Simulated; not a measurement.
# How the atoms of PtC vibrate

PtC in the hexagonal space group P6₃mc. The arrows show how the atoms move in one of the vibrations at the zone centre; half a period later all arrows turn round. Modes computed with LDA by linear response (a plane-wave cutoff of 420 eV and 15 × 15 × 8 k-points), at the computed lattice constants.

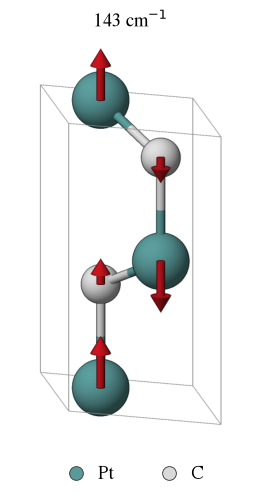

The mode at 143 cm⁻¹: Pt has 99 % of the kinetic energy.

Away from the zone centre this structure has imaginary frequencies with LDA, so it isn't stable at this level.

This is a hypothetical crystal: its structure was drawn up for calculations, not measured.

Run time: 58 s on 4 threads of Intel Xeon Platinum 8488C (Sapphire Rapids), shared host (DFPT phonons, LDA, PtC, 4 atoms, k-mesh 15×15×8, cutoff 420 eV).
